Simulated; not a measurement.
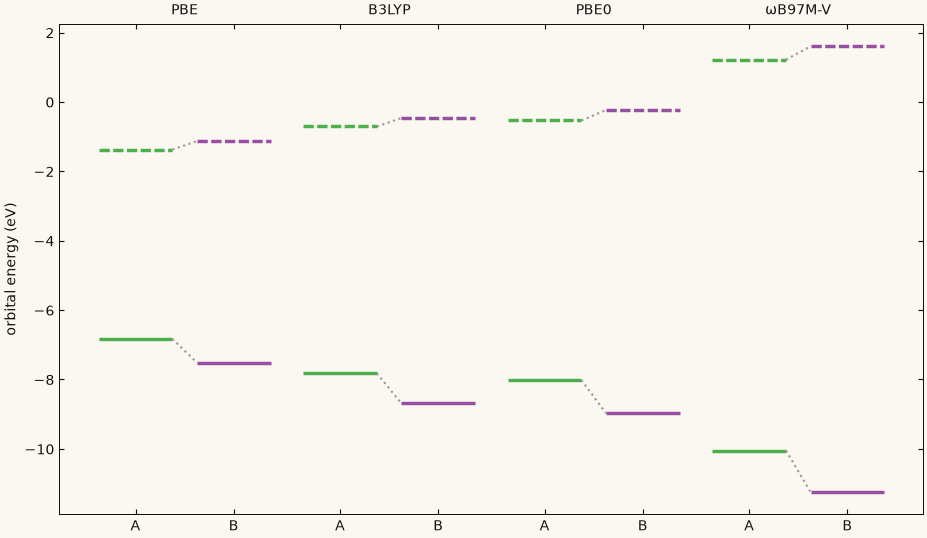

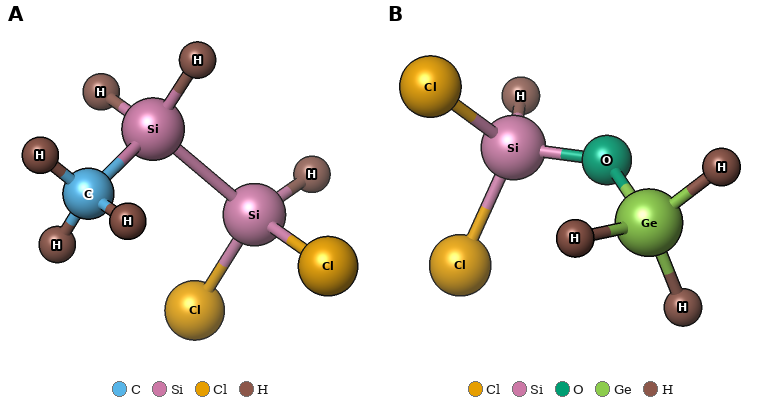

One change: A, CH₆Cl₂Si₂ (SMILES C[SiH2][SiH](Cl)Cl), becomes B, GeSiH₄OCl₂ (SMILES Cl[SiH](Cl)[O][GeH3]). CH₅Si (bound through Si) on Si is replaced by GeH₃O (bound through O). HOMO (solid) and LUMO (dashed) computed in def2-TZVPP at PBE0-D4/def2-TZVP geometries, both minima by their frequencies, gas phase. Empty levels above zero depend strongly on the basis.

Q: What does the change do to HOMO and LUMO?

A: PBE: the HOMO falls by 0.68 eV, the LUMO rises by 0.24 eV, and the separation goes from 5.46 to 6.38 eV. B3LYP: the HOMO falls by 0.87 eV, the LUMO rises by 0.24 eV, and the separation goes from 7.12 to 8.23 eV. PBE0: the HOMO falls by 0.96 eV, the LUMO rises by 0.30 eV, and the separation goes from 7.48 to 8.74 eV. ωB97M-V: the HOMO falls by 1.20 eV, the LUMO rises by 0.38 eV, and the separation goes from 11.27 to 12.85 eV.

Q: Do the functionals agree on the effect?

A: They agree on the direction for both levels; the HOMO shift lies between −1.20 and −0.68 eV and the LUMO shift between 0.24 and 0.38 eV, while the separations themselves differ by up to 6.5 eV between functionals.

Known limits of this run: one conformer of each flexible molecule.
